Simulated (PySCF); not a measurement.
# C₂H₇FOSi₂: core binding energies at several levels of theory, part 3 of 4

PySCF 2.14.0. Atoms count from 0. Earlier steps stand in the parts before.

## (7) X-ray photoelectron lines: HF, X2C

Job settings and geometry (Å):

```
{"job": {"kind": "xps", "xc": "HF"}, "charge": 0, "multiplicity": 1}
O      1.587891    -1.548228    -0.868309
Si     1.069033    -0.098200    -0.227561
C     -0.375124     0.568365    -1.248069
Si    -1.445287     0.420598     0.297989
F     -1.936115     1.879306     0.839858
C     -0.019017    -0.261455     1.325852
H      2.356006    -1.954834    -0.456865
H      2.219128     0.842355    -0.045410
H     -0.255327     1.588051    -1.645551
H     -0.666136    -0.095244    -2.078364
H     -2.664158    -0.429934     0.185645
H      0.269821     0.374469     2.177933
H     -0.159745    -1.290601     1.692502
```

Level: delta-SCF UKS HF, pcX-2 on the ionised atom, pcseg-1 elsewhere, spin-free X2C.

The log of the run:

```text
ground state, core basis on atom 0 (O), 158 functions
  cycle   1  E = -833.17895099  |g| = 6.93e-01
  cycle   2  E = -833.26482938  |g| = 4.20e-01
  cycle   3  E = -833.29430119  |g| = 6.51e-02
  cycle   4  E = -833.29579568  |g| = 1.09e-02
  cycle   5  E = -833.29584558  |g| = 2.62e-03
  cycle   6  E = -833.29584841  |g| = 1.10e-03
  cycle   7  E = -833.29584884  |g| = 2.97e-04
  E(ground) = -833.29584884 Eh
hole in O 1s of atom 0
  cycle   1  E = -812.71785172  |g| = 2.20e+00
  cycle   2  E = -813.25277654  |g| = 1.13e+00
  cycle   3  E = -813.52105494  |g| = 9.75e-02
  cycle   4  E = -813.52381410  |g| = 2.01e-02
  cycle   5  E = -813.52416960  |g| = 1.02e-02
  cycle   6  E = -813.52428107  |g| = 3.91e-03
  cycle   7  E = -813.52429902  |g| = 1.25e-03
  cycle   8  E = -813.52430107  |g| = 4.34e-04
  E(ion) = -813.52430107 Eh   <S^2> = 0.7680   hole on atom = 1.000   binding energy = 538.011 eV
ground state, core basis on atom 1 (Si), 169 functions
  cycle   1  E = -833.34004722  |g| = 8.19e-02
  cycle   2  E = -833.34044000  |g| = 2.47e-02
  cycle   3  E = -833.34052660  |g| = 1.07e-02
  cycle   4  E = -833.34054827  |g| = 9.22e-04
  cycle   5  E = -833.34054870  |g| = 3.18e-04
  E(ground) = -833.34054870 Eh
hole in Si 1s of atom 1
  cycle   1  E = -764.37399454  |g| = 4.32e+00
  cycle   2  E = -765.29747058  |g| = 1.03e+00
  cycle   3  E = -765.41587242  |g| = 1.28e-01
  cycle   4  E = -765.42166956  |g| = 4.38e-02
  cycle   5  E = -765.42247626  |g| = 9.98e-03
  cycle   6  E = -765.42254646  |g| = 3.83e-03
  cycle   7  E = -765.42256899  |g| = 1.67e-03
  cycle   8  E = -765.42257587  |g| = 8.18e-04
  cycle   9  E = -765.42257759  |g| = 3.89e-04
  E(ion) = -765.42257759 Eh   <S^2> = 0.7545   hole on atom = 1.000   binding energy = 1848.142 eV
hole in Si 2p of atom 1
  cycle   1  E = -829.09024067  |g| = 1.21e+00
  cycle   2  E = -829.36332508  |g| = 4.37e-01
  cycle   3  E = -829.40912471  |g| = 5.35e-02
  cycle   4  E = -829.41048752  |g| = 2.34e-02
  cycle   5  E = -829.41082874  |g| = 8.81e-03
  cycle   6  E = -829.41092477  |g| = 4.52e-03
  cycle   7  E = -829.41097404  |g| = 2.16e-03
  cycle   8  E = -829.41098886  |g| = 8.03e-04
  cycle   9  E = -829.41099037  |g| = 3.10e-04
  E(ion) = -829.41099037 Eh   <S^2> = 0.7628   hole on atom = 1.002   binding energy = 106.929 eV
  2p3/2 = 106.747 eV   2p1/2 = 107.343 eV
ground state, core basis on atom 2 (C), 158 functions
  cycle   1  E = -833.26525509  |g| = 2.94e-02
  cycle   2  E = -833.26538016  |g| = 5.51e-03
  cycle   3  E = -833.26538836  |g| = 2.87e-03
  cycle   4  E = -833.26539030  |g| = 5.95e-04
  cycle   5  E = -833.26539048  |g| = 2.14e-04
  E(ground) = -833.26539048 Eh
hole in C 1s of atom 2
  cycle   1  E = -822.05731678  |g| = 1.50e+00
  cycle   2  E = -822.40549210  |g| = 8.05e-01
  cycle   3  E = -822.62260655  |g| = 1.05e-01
  cycle   4  E = -822.62719778  |g| = 2.22e-02
  cycle   5  E = -822.62767988  |g| = 1.45e-02
  cycle   6  E = -822.62801874  |g| = 7.46e-03
  cycle   7  E = -822.62814867  |g| = 2.47e-03
  cycle   8  E = -822.62815915  |g| = 8.90e-04
  cycle   9  E = -822.62816036  |g| = 2.38e-04
  E(ion) = -822.62816036 Eh   <S^2> = 0.7841   hole on atom = 1.000   binding energy = 289.454 eV
ground state, core basis on atom 3 (Si), 169 functions
  cycle   1  E = -833.34091692  |g| = 7.78e-02
  cycle   2  E = -833.34128414  |g| = 1.04e-02
  cycle   3  E = -833.34130574  |g| = 3.50e-03
  cycle   4  E = -833.34130911  |g| = 8.89e-04
  cycle   5  E = -833.34130948  |g| = 2.56e-04
  E(ground) = -833.34130948 Eh
hole in Si 1s of atom 3
  cycle   1  E = -764.36318903  |g| = 4.32e+00
  cycle   2  E = -765.28865385  |g| = 1.02e+00
  cycle   3  E = -765.40128929  |g| = 1.33e-01
  cycle   4  E = -765.40692603  |g| = 5.15e-02
  cycle   5  E = -765.40788069  |g| = 9.74e-03
  cycle   6  E = -765.40795056  |g| = 3.62e-03
  cycle   7  E = -765.40797138  |g| = 1.60e-03
  cycle   8  E = -765.40797728  |g| = 8.25e-04
  cycle   9  E = -765.40797894  |g| = 3.92e-04
  E(ion) = -765.40797894 Eh   <S^2> = 0.7544   hole on atom = 1.000   binding energy = 1848.560 eV
hole in Si 2p of atom 3
  cycle   1  E = -829.07891297  |g| = 1.21e+00
  cycle   2  E = -829.35146150  |g| = 4.26e-01
  cycle   3  E = -829.39299008  |g| = 6.03e-02
  cycle   4  E = -829.39439015  |g| = 2.56e-02
  cycle   5  E = -829.39471461  |g| = 7.63e-03
  cycle   6  E = -829.39477722  |g| = 3.50e-03
  cycle   7  E = -829.39479819  |g| = 1.54e-03
  cycle   8  E = -829.39480282  |g| = 6.25e-04
  cycle   9  E = -829.39480344  |g| = 2.14e-04
  E(ion) = -829.39480344 Eh   <S^2> = 0.7560   hole on atom = 1.002   binding energy = 107.390 eV
  2p3/2 = 107.164 eV   2p1/2 = 107.759 eV
ground state, core basis on atom 4 (F), 158 functions
  cycle   1  E = -833.31796745  |g| = 3.94e-02
  cycle   2  E = -833.31807988  |g| = 9.29e-03
  cycle   3  E = -833.31809090  |g| = 4.72e-03
  cycle   4  E = -833.31809402  |g| = 5.79e-04
  cycle   5  E = -833.31809419  |g| = 1.88e-04
  E(ground) = -833.31809419 Eh
hole in F 1s of atom 4
  cycle   1  E = -807.02374204  |g| = 2.56e+00
  cycle   2  E = -807.70173486  |g| = 1.16e+00
  cycle   3  E = -807.91748446  |g| = 7.70e-02
  cycle   4  E = -807.91900752  |g| = 1.73e-02
  cycle   5  E = -807.91919484  |g| = 7.71e-03
  cycle   6  E = -807.91923603  |g| = 2.34e-03
  cycle   7  E = -807.91924017  |g| = 5.52e-04
  cycle   8  E = -807.91924054  |g| = 2.70e-04
  E(ion) = -807.91924054 Eh   <S^2> = 0.7608   hole on atom = 1.000   binding energy = 691.138 eV
```

It took 32 s on 1 thread of Arm Neoverse V2, shared host; peak memory 0.57 GiB.

The holes in one table. −ε is the ground-state orbital energy:

| hole | stands for | environment | ΔSCF (eV; 2p as the shell's mean) | −ε (eV) | ⟨S²⟩ |
| --- | --- | --- | --- | --- | --- |
| O1s on O0 | O0 | oxygen bonded to Si, H | 538.01 | 560.0 | 0.768 |
| Si1s on Si1 | Si1 | silicon bonded to 2 C, O, H, in a 4-membered ring | 1848.14 | 1876.7 | 0.755 |
| Si2p on Si1 | Si1 | silicon bonded to 2 C, O, H, in a 4-membered ring | 106.95 | 115.7 | 0.763 |
| C1s on C2 | C2, C5 | sp3 CH2 bonded to 2 Si | 289.45 | 305.0 | 0.784 |
| Si1s on Si3 | Si3 | silicon bonded to 2 C, F, H, in a 4-membered ring | 1848.56 | 1877.0 | 0.754 |
| Si2p on Si3 | Si3 | silicon bonded to 2 C, F, H, in a 4-membered ring | 107.36 | 116.0 | 0.756 |
| F1s on F4 | F4 | fluorine bonded to Si | 691.14 | 715.5 | 0.761 |

Each hole run stands for the others of its class of like atoms.

With the spin-orbit splitting: Si1 2p3/2 106.75, 2p1/2 107.34 eV; Si3 2p3/2 107.16, 2p1/2 107.76 eV. The table gives each 2p level as the mean over the whole 2p shell (two parts 2p3/2, one part 2p1/2), which differs a little from the single hole in the log.

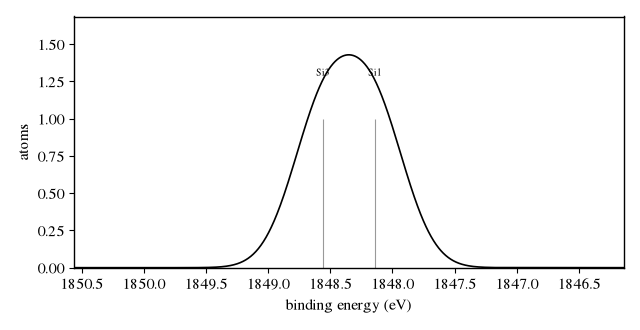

The Si1s photoelectron lines, weighted by the number of atoms. Lines are broadened to a width of 0.60 eV (Gaussian).

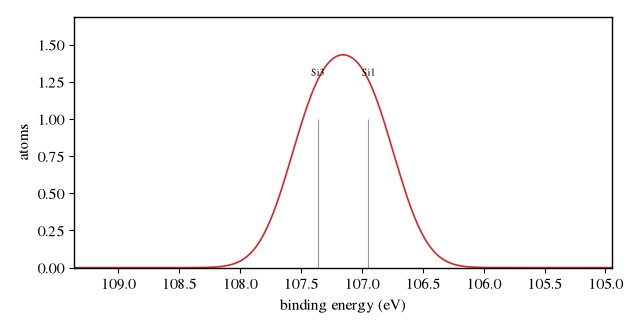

The Si2p photoelectron lines, weighted by the number of atoms. Lines are broadened to a width of 0.60 eV (Gaussian).

## (8) Core-electron binding energies: SCAN, X2C

Same as in step 7 but for these lines:

```diff
@@ -1,2 +1,2 @@
-{"job": {"kind": "xps", "xc": "HF"}, "charge": 0, "multiplicity": 1}
+{"job": {"kind": "xps", "basis": "pcX-1"}, "charge": 0, "multiplicity": 1}
 O      1.587891    -1.548228    -0.868309
```

With the program's defaults for keys left out, this is: delta-SCF UKS SCAN, pcX-1 on the ionised atom, pcseg-1 elsewhere, spin-free X2C.

The log of the run:

```text
ground state, core basis on atom 0 (O), 137 functions
  cycle   1  E = -835.47861453  |g| = 1.05e+00
  cycle   2  E = -835.04899586  |g| = 1.81e+00
  cycle   3  E = -835.67704620  |g| = 2.46e-01
  cycle   4  E = -835.68956928  |g| = 7.12e-02
  cycle   5  E = -835.69092473  |g| = 1.17e-02
  cycle   6  E = -835.69096189  |g| = 3.91e-03
  cycle   7  E = -835.69096290  |g| = 1.62e-03
  cycle   8  E = -835.69096541  |g| = 5.02e-04
  cycle   9  E = -835.69096419  |g| = 9.64e-05
  E(ground) = -835.75265194 Eh
hole in O 1s of atom 0
  cycle   1  E = -815.08841662  |g| = 2.21e+00
  cycle   2  E = -813.12341074  |g| = 2.53e+00
  cycle   3  E = -815.63048952  |g| = 7.11e-01
  cycle   4  E = -815.83989166  |g| = 3.73e-01
  cycle   5  E = -815.88401425  |g| = 1.58e-01
  cycle   6  E = -815.89121433  |g| = 5.43e-02
  cycle   7  E = -815.89256037  |g| = 1.24e-02
  cycle   8  E = -815.89263975  |g| = 4.39e-03
  cycle   9  E = -815.89265122  |g| = 9.28e-04
  cycle  10  E = -815.89265136  |g| = 6.55e-04
  cycle  11  E = -815.89265166  |g| = 1.81e-04
  E(ion) = -815.95650859 Eh   <S^2> = 0.7612   hole on atom = 1.000   binding energy = 538.680 eV
ground state, core basis on atom 1 (Si), 149 functions
  cycle   1  E = -835.78647465  |g| = 1.82e-01
  cycle   2  E = -835.78654397  |g| = 3.55e-02
  cycle   3  E = -835.78648522  |g| = 3.00e-02
  cycle   4  E = -835.78659865  |g| = 1.28e-02
  cycle   5  E = -835.78663258  |g| = 6.48e-04
  cycle   6  E = -835.78663106  |g| = 1.66e-04
  E(ground) = -835.81028106 Eh
hole in Si 1s of atom 1
  cycle   1  E = -766.83689779  |g| = 4.35e+00
  cycle   2  E = -766.91419553  |g| = 2.14e+00
  cycle   3  E = -767.48519426  |g| = 8.48e-01
  cycle   4  E = -767.84586786  |g| = 3.33e-01
  cycle   5  E = -767.87903242  |g| = 1.73e-01
  cycle   6  E = -767.89157276  |g| = 3.11e-02
  cycle   7  E = -767.89188054  |g| = 1.76e-02
  cycle   8  E = -767.89204528  |g| = 2.59e-03
  cycle   9  E = -767.89204624  |g| = 1.42e-03
  cycle  10  E = -767.89204931  |g| = 3.11e-04
  E(ion) = -767.92359863 Eh   <S^2> = 0.7522   hole on atom = 1.000   binding energy = 1847.291 eV
hole in Si 2p of atom 1
  cycle   1  E = -831.49542553  |g| = 1.23e+00
  cycle   2  E = -831.32134153  |g| = 1.14e+00
  cycle   3  E = -831.76315518  |g| = 3.18e-01
  cycle   4  E = -831.81071449  |g| = 1.24e-01
  cycle   5  E = -831.81477492  |g| = 6.00e-02
  cycle   6  E = -831.81636939  |g| = 1.32e-02
  cycle   7  E = -831.81645554  |g| = 4.05e-03
  cycle   8  E = -831.81646438  |g| = 6.19e-04
  cycle   9  E = -831.81646649  |g| = 4.50e-04
  E(ion) = -831.85100999 Eh   <S^2> = 0.7512   hole on atom = 1.002   binding energy = 107.737 eV
  2p3/2 = 107.485 eV   2p1/2 = 108.108 eV
ground state, core basis on atom 2 (C), 137 functions
  cycle   1  E = -835.68746279  |g| = 4.83e-02
  cycle   2  E = -835.68711591  |g| = 5.91e-02
  cycle   3  E = -835.68801063  |g| = 9.47e-03
  cycle   4  E = -835.68802663  |g| = 4.44e-03
  cycle   5  E = -835.68803105  |g| = 1.21e-03
  cycle   6  E = -835.68803049  |g| = 2.20e-04
  E(ground) = -835.75303631 Eh
hole in C 1s of atom 2
  cycle   1  E = -824.46305813  |g| = 1.51e+00
  cycle   2  E = -823.77152304  |g| = 1.81e+00
  cycle   3  E = -824.98843278  |g| = 3.61e-01
  cycle   4  E = -825.02812758  |g| = 1.96e-01
  cycle   5  E = -825.04088522  |g| = 6.01e-02
  cycle   6  E = -825.04196531  |g| = 1.92e-02
  cycle   7  E = -825.04215343  |g| = 3.83e-03
  cycle   8  E = -825.04216460  |g| = 1.45e-03
  cycle   9  E = -825.04216482  |g| = 6.64e-04
  cycle  10  E = -825.04216632  |g| = 3.71e-04
  E(ion) = -825.10584400 Eh   <S^2> = 0.7677   hole on atom = 1.000   binding energy = 289.725 eV
ground state, core basis on atom 3 (Si), 149 functions
  cycle   1  E = -835.78677776  |g| = 1.85e-01
  cycle   2  E = -835.78648793  |g| = 6.05e-02
  cycle   3  E = -835.78632985  |g| = 6.14e-02
  cycle   4  E = -835.78721874  |g| = 8.69e-03
  cycle   5  E = -835.78722708  |g| = 3.03e-03
  cycle   6  E = -835.78722752  |g| = 2.09e-04
  E(ground) = -835.81081385 Eh
hole in Si 1s of atom 3
  cycle   1  E = -766.82509418  |g| = 4.35e+00
  cycle   2  E = -765.06165756  |g| = 2.64e+00
  cycle   3  E = -756.04768146  |g| = 3.55e+00
  cycle   4  E = -767.33269491  |g| = 1.14e+00
  cycle   5  E = -767.76323008  |g| = 5.91e-01
  cycle   6  E = -767.87201471  |g| = 1.03e-01
  cycle   7  E = -767.87462962  |g| = 8.68e-02
  cycle   8  E = -767.87805497  |g| = 2.07e-02
  cycle   9  E = -767.87826310  |g| = 5.22e-03
  cycle  10  E = -767.87827616  |g| = 1.39e-03
  cycle  11  E = -767.87827681  |g| = 6.43e-04
  cycle  12  E = -767.87827578  |g| = 1.54e-04
  E(ion) = -767.91109215 Eh   <S^2> = 0.7522   hole on atom = 1.000   binding energy = 1847.646 eV
hole in Si 2p of atom 3
  cycle   1  E = -831.48403764  |g| = 1.23e+00
  cycle   2  E = -831.23306321  |g| = 1.19e+00
  cycle   3  E = -831.73579491  |g| = 3.56e-01
  cycle   4  E = -831.79660467  |g| = 1.34e-01
  cycle   5  E = -831.80078675  |g| = 6.69e-02
  cycle   6  E = -831.80272990  |g| = 1.55e-02
  cycle   7  E = -831.80284756  |g| = 4.84e-03
  cycle   8  E = -831.80285907  |g| = 1.68e-03
  cycle   9  E = -831.80285983  |g| = 6.21e-04
  cycle  10  E = -831.80286110  |g| = 1.06e-04
  E(ion) = -831.83808380 Eh   <S^2> = 0.7511   hole on atom = 1.003   binding energy = 108.103 eV
  2p3/2 = 107.821 eV   2p1/2 = 108.448 eV
ground state, core basis on atom 4 (F), 137 functions
  cycle   1  E = -835.68591365  |g| = 4.76e-02
  cycle   2  E = -835.68593820  |g| = 3.15e-02
  cycle   3  E = -835.68621051  |g| = 9.50e-03
  cycle   4  E = -835.68623121  |g| = 4.41e-03
  cycle   5  E = -835.68623274  |g| = 3.91e-04
  E(ground) = -835.75422008 Eh
hole in F 1s of atom 4
  cycle   1  E = -809.36192376  |g| = 2.57e+00
  cycle   2  E = -809.24500297  |g| = 2.11e+00
  cycle   3  E = -810.18628443  |g| = 3.62e-01
  cycle   4  E = -810.21049511  |g| = 2.44e-01
  cycle   5  E = -810.24344973  |g| = 4.45e-02
  cycle   6  E = -810.24401471  |g| = 2.34e-02
  cycle   7  E = -810.24424886  |g| = 5.02e-03
  cycle   8  E = -810.24426192  |g| = 1.74e-03
  cycle   9  E = -810.24426225  |g| = 2.73e-04
  E(ion) = -810.31863369 Eh   <S^2> = 0.7562   hole on atom = 1.000   binding energy = 692.138 eV
```

Wall time 36 s (1 thread of Arm Neoverse V2, shared host); peak memory 0.57 GiB.

Binding energies by hole, beside the orbital energy of the ground state; the difference holds orbital relaxation and, for a density functional, its self-interaction error:

| hole | stands for | environment | ΔSCF (eV; 2p as the shell's mean) | −ε (eV) | ⟨S²⟩ |
| --- | --- | --- | --- | --- | --- |
| O1s on O0 | O0 | oxygen bonded to Si, H | 538.68 | 516.6 | 0.761 |
| Si1s on Si1 | Si1 | silicon bonded to 2 C, O, H, in a 4-membered ring | 1847.29 | 1794.0 | 0.752 |
| Si2p on Si1 | Si1 | silicon bonded to 2 C, O, H, in a 4-membered ring | 107.69 | 96.8 | 0.751 |
| C1s on C2 | C2, C5 | sp3 CH2 bonded to 2 Si | 289.72 | 273.1 | 0.768 |
| Si1s on Si3 | Si3 | silicon bonded to 2 C, F, H, in a 4-membered ring | 1847.65 | 1794.4 | 0.752 |
| Si2p on Si3 | Si3 | silicon bonded to 2 C, F, H, in a 4-membered ring | 108.03 | 97.1 | 0.751 |
| F1s on F4 | F4 | fluorine bonded to Si | 692.14 | 665.8 | 0.756 |

Each hole run stands for the others of its class of like atoms.

With the spin-orbit splitting: Si1 2p3/2 107.49, 2p1/2 108.11 eV; Si3 2p3/2 107.82, 2p1/2 108.45 eV. The table gives each 2p level as the mean over the whole 2p shell (two parts 2p3/2, one part 2p1/2), which differs a little from the single hole in the log.

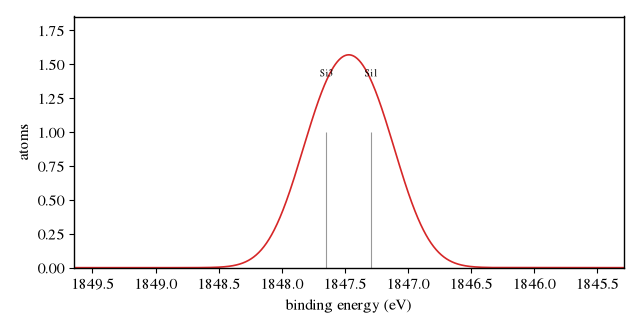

The Si1s photoelectron lines, weighted by the number of atoms. Lines are broadened to a width of 0.60 eV (Gaussian).

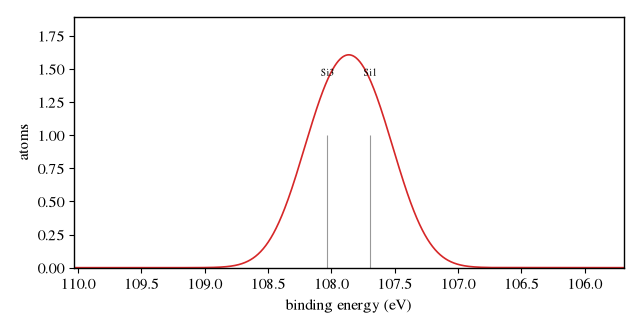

The Si2p photoelectron lines, weighted by the number of atoms. Lines are broadened to a width of 0.60 eV (Gaussian).

[end of part 3 of 4]
